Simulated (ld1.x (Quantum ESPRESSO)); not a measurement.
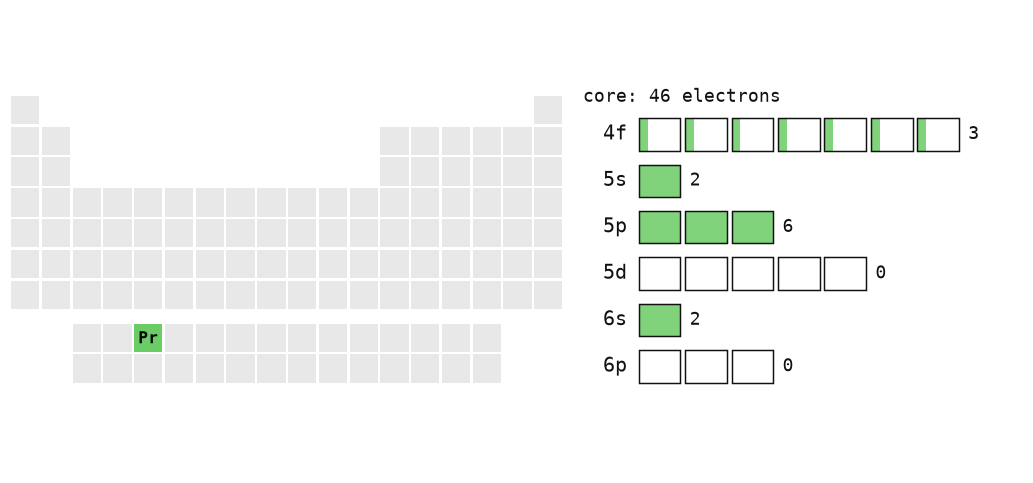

**Figure 1.** Left, the place of praseodymium in the periodic table; right, the valence shells of the reference configuration: a box for each of the 2l + 1 orbitals, shaded by the share of the shell that is filled, with the electron count at the right.

## Run report: Pr, pseudopotential generation (part 1 of 2)

System: praseodymium (Pr, Z = 59), core [Kr] 4d10, reference valence 4f3 5s2 5p6 5d0 6s2 6p0, valence charge 13.
Method: ultrasoft potential, BLYP, scalar-relativistic, made with ld1.x (Quantum ESPRESSO) 7.5.

Log:
```
     Program LD1 v.7.5
     --------------------------- All-electron run ----------------------------

     Pr
     scalar relativistic calculation

     atomic number is 59.00
     dft =BLYP   lsd =0 sic =0 latt =0  beta=0.20 tr2=1.0E-14
     Exchange-correlation= BLYP
                           (   1   3   1   3   0   0   0)
     mesh =1255 r(mesh) =  99.23220 a.u. xmin = -7.00 dx = 0.01250
     1 Ry =  13.60569312 eV, c = 137.03599908

     n l     nl                  e(Ry)          e(Ha)          e(eV)
     1 0     1S 1( 2.00)     -3073.9217     -1536.9608    -41822.8351
     2 0     2S 1( 2.00)      -494.5057      -247.2528     -6728.0922
     2 1     2P 1( 6.00)      -442.4788      -221.2394     -6020.2306
     3 0     3S 1( 2.00)      -106.6542       -53.3271     -1451.1038
     3 1     3P 1( 6.00)       -90.1800       -45.0900     -1226.9617
     4 0     4S 1( 2.00)       -21.1742       -10.5871      -288.0900
     4 1     4P 1( 6.00)       -15.7927        -7.8963      -214.8706
     3 2     3D 1(10.00)       -67.0505       -33.5252      -912.2685
     5 0     5S 1( 2.00)        -2.8508        -1.4254       -38.7868
     5 1     5P 1( 6.00)        -1.5591        -0.7795       -21.2120
     4 2     4D 1(10.00)        -8.1004        -4.0502      -110.2116
     4 3     4F 1( 3.00)        -0.0754        -0.0377        -1.0257
     5 2     5D 1( 0.00)        -0.1370        -0.0685        -1.8642
     6 0     6S 1( 2.00)        -0.2439        -0.1219        -3.3182
     6 1     6P 1( 0.00)        -0.0800        -0.0400        -1.0888

     final scf error:  9.2E-15 reached in  39 iterations

     Etot =  -18476.183738 Ry,   -9238.091869 Ha, -251381.286030 eV

     Ekin =   19625.009270 Ry,    9812.504635 Ha,  267011.853659 eV
     Encl =  -44825.011842 Ry,  -22412.505921 Ha, -609875.355354 eV
     Eh   =    7156.832569 Ry,    3578.416285 Ha,   97373.667671 eV
     Exc  =    -433.013736 Ry,    -216.506868 Ha,   -5891.452007 eV

     normalization and overlap integrals

     s(1S/1S) =  1.000000  <r> =   0.0241  <r2> =    0.0008  r(max) =   0.0153
     s(2S/2S) =  1.000000  <r> =   0.1031  <r2> =    0.0125  r(max) =   0.0872
     s(2P/2P) =  1.000000  <r> =   0.0905  <r2> =    0.0100  r(max) =   0.0705
     s(3S/3S) =  1.000000  <r> =   0.2724  <r2> =    0.0848  r(max) =   0.2491
     s(3P/3P) =  1.000000  <r> =   0.2705  <r2> =    0.0848  r(max) =   0.2429
     s(4S/4S) =  1.000000  <r> =   0.6224  <r2> =    0.4372  r(max) =   0.5755
     s(4P/4P) =  1.000000  <r> =   0.6595  <r2> =    0.4945  r(max) =   0.6050
     s(3D/3D) =  1.000000  <r> =   0.2475  <r2> =    0.0722  r(max) =   0.2014
     s(5S/5S) =  1.000000  <r> =   1.5068  <r2> =    2.5554  r(max) =   1.3464
     s(5P/5P) =  1.000000  <r> =   1.7700  <r2> =    3.5643  r(max) =   1.5257
     s(4D/4D) =  1.000000  <r> =   0.7274  <r2> =    0.6142  r(max) =   0.6360
     s(4F/4F) =  1.000003  <r> =   1.2152  <r2> =    2.1923  r(max) =   0.6942
     s(5D/5D) =  1.000000  <r> =   3.3366  <r2> =   13.8375  r(max) =   2.3047
     s(6S/6S) =  1.000000  <r> =   4.4797  <r2> =   22.8345  r(max) =   3.7999
     s(6P/6P) =  1.000000  <r> =   6.3757  <r2> =   47.0431  r(max) =   5.1938

     ------------------------ End of All-electron run ------------------------

     --------------------- Generating US pseudopotential ---------------------

      Generating local potential from pseudized AE potential:
      Matching radius rcloc =   2.5500

      Local pseudo, rcloc= 2.579 Estimated cut-off energy=     3.74 Ry

      Computing core charge for nlcc:

       r > 1.56 : true rho core
      Core charge pseudized with two Bessel functions
      Integrated core pseudo-charge :   5.28
      Wfc-us  5S rcutus= 2.276  Estimated cut-off energy=    10.48 Ry
      Wfc-us  6S rcutus= 2.276  Estimated cut-off energy=    20.73 Ry
      Wfc-us  5P rcutus= 2.711  Estimated cut-off energy=    11.55 Ry
      Wfc-us  6P rcutus= 2.711  Estimated cut-off energy=    21.16 Ry
      Wfc-us  5D rcutus= 2.850  Estimated cut-off energy=    13.89 Ry
      Wfc-us  5D rcutus= 2.850  Estimated cut-off energy=    15.15 Ry
      Wfc-us  4F rcutus= 2.009  Estimated cut-off energy=    39.39 Ry
      Wfc-us  4F rcutus= 2.009  Estimated cut-off energy=    36.64 Ry

      Problem with multipole  5  2:  8  3 l3=  5     -0.0000100

     Q pseudized with Bessel functions
     Expected ecutrho=     210.4574 due to l1=  2   l2=  3

     ------------------- End of pseudopotential generation -------------------

     --------------------------- All-electron run ----------------------------

     Pr
     scalar relativistic calculation

     atomic number is 59.00
     dft =BLYP   lsd =0 sic =0 latt =0  beta=0.20 tr2=1.0E-14
     Exchange-correlation= BLYP
                           (   1   3   1   3   0   0   0)
     mesh =1255 r(mesh) =  99.23220 a.u. xmin = -7.00 dx = 0.01250
     1 Ry =  13.60569312 eV, c = 137.03599908

     n l     nl                  e(Ry)          e(Ha)          e(eV)
     1 0     1S 1( 2.00)     -3073.9217     -1536.9608    -41822.8351
     2 0     2S 1( 2.00)      -494.5057      -247.2528     -6728.0922
     2 1     2P 1( 6.00)      -442.4788      -221.2394     -6020.2306
     3 0     3S 1( 2.00)      -106.6542       -53.3271     -1451.1038
     3 1     3P 1( 6.00)       -90.1800       -45.0900     -1226.9617
     4 0     4S 1( 2.00)       -21.1742       -10.5871      -288.0900
     4 1     4P 1( 6.00)       -15.7927        -7.8963      -214.8706
     3 2     3D 1(10.00)       -67.0505       -33.5252      -912.2685
     5 0     5S 1( 2.00)        -2.8508        -1.4254       -38.7868
     5 1     5P 1( 6.00)        -1.5591        -0.7795       -21.2120
     4 2     4D 1(10.00)        -8.1004        -4.0502      -110.2116
     4 3     4F 1( 3.00)        -0.0754        -0.0377        -1.0257
     5 2     5D 1( 0.00)        -0.1370        -0.0685        -1.8642
     6 0     6S 1( 2.00)        -0.2439        -0.1219        -3.3182
     6 1     6P 1( 0.00)        -0.0800        -0.0400        -1.0888

     final scf error:  9.2E-15 reached in  39 iterations

     Etot =  -18476.183738 Ry,   -9238.091869 Ha, -251381.286030 eV

     Ekin =   19625.009270 Ry,    9812.504635 Ha,  267011.853659 eV
     Encl =  -44825.011842 Ry,  -22412.505921 Ha, -609875.355354 eV
     Eh   =    7156.832569 Ry,    3578.416285 Ha,   97373.667671 eV
     Exc  =    -433.013736 Ry,    -216.506868 Ha,   -5891.452007 eV

     normalization and overlap integrals

     s(1S/1S) =  1.000000  <r> =   0.0241  <r2> =    0.0008  r(max) =   0.0153
     s(2S/2S) =  1.000000  <r> =   0.1031  <r2> =    0.0125  r(max) =   0.0872
     s(2P/2P) =  1.000000  <r> =   0.0905  <r2> =    0.0100  r(max) =   0.0705
     s(3S/3S) =  1.000000  <r> =   0.2724  <r2> =    0.0848  r(max) =   0.2491
     s(3P/3P) =  1.000000  <r> =   0.2705  <r2> =    0.0848  r(max) =   0.2429
     s(4S/4S) =  1.000000  <r> =   0.6224  <r2> =    0.4372  r(max) =   0.5755
     s(4P/4P) =  1.000000  <r> =   0.6595  <r2> =    0.4945  r(max) =   0.6050
     s(3D/3D) =  1.000000  <r> =   0.2475  <r2> =    0.0722  r(max) =   0.2014
     s(5S/5S) =  1.000000  <r> =   1.5068  <r2> =    2.5554  r(max) =   1.3464
     s(5P/5P) =  1.000000  <r> =   1.7700  <r2> =    3.5643  r(max) =   1.5257
     s(4D/4D) =  1.000000  <r> =   0.7274  <r2> =    0.6142  r(max) =   0.6360
     s(4F/4F) =  1.000003  <r> =   1.2152  <r2> =    2.1923  r(max) =   0.6942
     s(5D/5D) =  1.000000  <r> =   3.3366  <r2> =   13.8375  r(max) =   2.3047
     s(6S/6S) =  1.000000  <r> =   4.4797  <r2> =   22.8345  r(max) =   3.7999
     s(6P/6P) =  1.000000  <r> =   6.3757  <r2> =   47.0431  r(max) =   5.1938

     ------------------------ End of All-electron run ------------------------

     Computing logarithmic derivative in   3.09173
     Computing logarithmic derivative in   3.09173
     Computing the partial wave expansion
     R is outside the sphere for l=    0 j= 0.00
     R is outside the sphere for l=    0 j= 0.00
     R is outside the sphere for l=    1 j= 0.00
     R is outside the sphere for l=    1 j= 0.00
     R is outside the sphere for l=    2 j= 0.00
     R is outside the sphere for l=    2 j= 0.00
     R is outside the sphere for l=    3 j= 0.00
     R is outside the sphere for l=    3 j= 0.00

     ---------------------- Testing the pseudopotential ----------------------

     Pr
     scalar relativistic calculation

     atomic number is 59.00   valence charge is 13.00
     dft =BLYP   lsd =0 sic =0 latt =0  beta=0.20 tr2=1.0E-14
     mesh =1255 r(mesh) =  99.23220 xmin = -7.00 dx = 0.01250

     n l     nl             e AE (Ry)        e PS (Ry)    De AE-PS (Ry)
     4 3     4F   1( 3.00)       -0.07539       -0.07726        0.00188
     1 0     5S   1( 2.00)       -2.85078       -2.85124        0.00046
     2 1     5P   1( 6.00)       -1.55905       -1.55925        0.00020
     3 2     5D   1( 0.00)       -0.13701       -0.13701       -0.00000
     2 0     6S   1( 2.00)       -0.24388       -0.24383       -0.00005
     3 1     6P   1( 0.00)       -0.08003       -0.08002       -0.00000

     eps = 4.5E-15  iter =129

     Etot =  -18476.183738 Ry,   -9238.091869 Ha, -251381.286030 eV
     Etotps =  -101.354565 Ry,     -50.677282 Ha,   -1378.999101 eV

     Ekin =      22.429123 Ry,      11.214562 Ha,     305.163771 eV
     Encl =    -187.464079 Ry,     -93.732040 Ha,   -2550.578737 eV
     Ehrt =      80.348087 Ry,      40.174043 Ha,    1093.191415 eV
     Ecxc =     -21.802368 Ry,     -10.901184 Ha,    -296.636328 eV
     (Ecc =      -7.713538 Ry,      -3.856769 Ha,    -104.948031 eV)
     Epseu=       5.134672 Ry,       2.567336 Ha,      69.860778 eV

     ---------------------- End of pseudopotential test ----------------------
```

Output of the test run (extracts):
```
     ---------------------- Testing the pseudopotential ----------------------

     Pr
     scalar relativistic calculation

     atomic number is 59.00   valence charge is 13.00
     dft =BLYP   lsd =0 sic =0 latt =0  beta=0.20 tr2=1.0E-14
     mesh =1255 r(mesh) =  99.23220 xmin = -7.00 dx = 0.01250

     n l     nl             e AE (Ry)        e PS (Ry)    De AE-PS (Ry)
     4 3     4F   1( 3.00)       -0.07539       -0.07726        0.00188
     1 0     5S   1( 2.00)       -2.85078       -2.85124        0.00046
     2 1     5P   1( 6.00)       -1.55905       -1.55925        0.00020
     3 2     5D   1( 0.00)       -0.13701       -0.13701       -0.00000
     2 0     6S   1( 2.00)       -0.24388       -0.24383       -0.00005
     3 1     6P   1( 0.00)       -0.08003       -0.08002       -0.00000

     eps = 4.5E-15  iter =121

     Etot =  -18476.183739 Ry,   -9238.091869 Ha, -251381.286030 eV
     Etotps =  -101.354565 Ry,     -50.677282 Ha,   -1378.999102 eV

     Ekin =      22.429123 Ry,      11.214562 Ha,     305.163769 eV
     Encl =    -187.464079 Ry,     -93.732040 Ha,   -2550.578737 eV
     Ehrt =      80.348087 Ry,      40.174043 Ha,    1093.191415 eV
     Ecxc =     -21.802368 Ry,     -10.901184 Ha,    -296.636328 eV
     (Ecc =      -7.713538 Ry,      -3.856769 Ha,    -104.948031 eV)
     Epseu=       5.134673 Ry,       2.567336 Ha,      69.860780 eV

     ---------------------- End of pseudopotential test ----------------------

     ---------------------- Testing the pseudopotential ----------------------

     Pr
     scalar relativistic calculation

     atomic number is 59.00   valence charge is 13.00
     dft =BLYP   lsd =0 sic =0 latt =0  beta=0.20 tr2=1.0E-14
     mesh =1255 r(mesh) =  99.23220 xmin = -7.00 dx = 0.01250

     n l     nl             e AE (Ry)        e PS (Ry)    De AE-PS (Ry)
     4 3     4F   1( 3.00)       -0.50334       -0.49578       -0.00756  !
     1 0     5S   1( 2.00)       -3.28421       -3.28103       -0.00318
     2 1     5P   1( 6.00)       -1.99116       -1.98916       -0.00199
     3 2     5D   1( 0.00)       -0.53323       -0.53269       -0.00054
     2 0     6S   1( 1.00)       -0.59538       -0.59527       -0.00011
     3 1     6P   1( 0.00)       -0.38012       -0.38006       -0.00006

     eps = 2.7E-12  iter =201

     Etot =  -18475.768484 Ry,   -9237.884242 Ha, -251375.636207 eV
     Etotps =  -100.939226 Ry,     -50.469613 Ha,   -1373.348132 eV
     dEtot_ae =       0.415254 Ry
     dEtot_ps =       0.415339 Ry,   Delta E=      -0.000084 Ry

     Ekin =      23.000329 Ry,      11.500165 Ha,     312.935420 eV
     Encl =    -181.913374 Ry,     -90.956687 Ha,   -2475.057542 eV
     Ehrt =      75.052782 Ry,      37.526391 Ha,    1021.145117 eV
     Ecxc =     -21.559864 Ry,     -10.779932 Ha,    -293.336897 eV
     (Ecc =      -7.713538 Ry,      -3.856769 Ha,    -104.948031 eV)
     Epseu=       4.480901 Ry,       2.240451 Ha,      60.965769 eV

     ---------------------- End of pseudopotential test ----------------------

     ---------------------- Testing the pseudopotential ----------------------

     Pr
     scalar relativistic calculation

     atomic number is 59.00   valence charge is 13.00
     dft =BLYP   lsd =0 sic =0 latt =0  beta=0.20 tr2=1.0E-14
     mesh =1255 r(mesh) =  99.23220 xmin = -7.00 dx = 0.01250

     n l     nl             e AE (Ry)        e PS (Ry)    De AE-PS (Ry)
     4 3     4F   1( 3.00)       -1.00731       -1.03078        0.02347  !
     1 0     5S   1( 2.00)       -3.79305       -3.80748        0.01443  !
     2 1     5P   1( 6.00)       -2.49545       -2.50554        0.01009  !
     3 2     5D   1( 0.00)       -0.99154       -0.99454        0.00300
     2 0     6S   1( 0.00)       -0.98574       -0.98647        0.00073
     3 1     6P   1( 0.00)       -0.71553       -0.71622        0.00069

     eps = 2.3E-05  iter =201

     Etot =  -18474.979938 Ry,   -9237.489969 Ha, -251364.907488 eV
     Etotps =  -100.080251 Ry,     -50.040126 Ha,   -1361.661187 eV
     dEtot_ae =       1.203801 Ry
     dEtot_ps =       1.274313 Ry,   Delta E=      -0.070512 Ry

     Ekin =      20.136281 Ry,      10.068141 Ha,     273.968063 eV
     Encl =    -174.872392 Ry,     -87.436196 Ha,   -2379.260097 eV
     Ehrt =      68.952793 Ry,      34.476396 Ha,     938.150539 eV
     Ecxc =     -21.208068 Ry,     -10.604034 Ha,    -288.550460 eV
     (Ecc =      -7.713538 Ry,      -3.856769 Ha,    -104.948031 eV)
     Epseu=       6.911134 Ry,       3.455567 Ha,      94.030767 eV

     ---------------------- End of pseudopotential test ----------------------
```

(Continued in part 2.) Outcome of the run: generated, but the overlap operator is not positive, so unusable.

Timing: the calculation behind this took 4.1 s of wall time on one thread (processor not recorded).
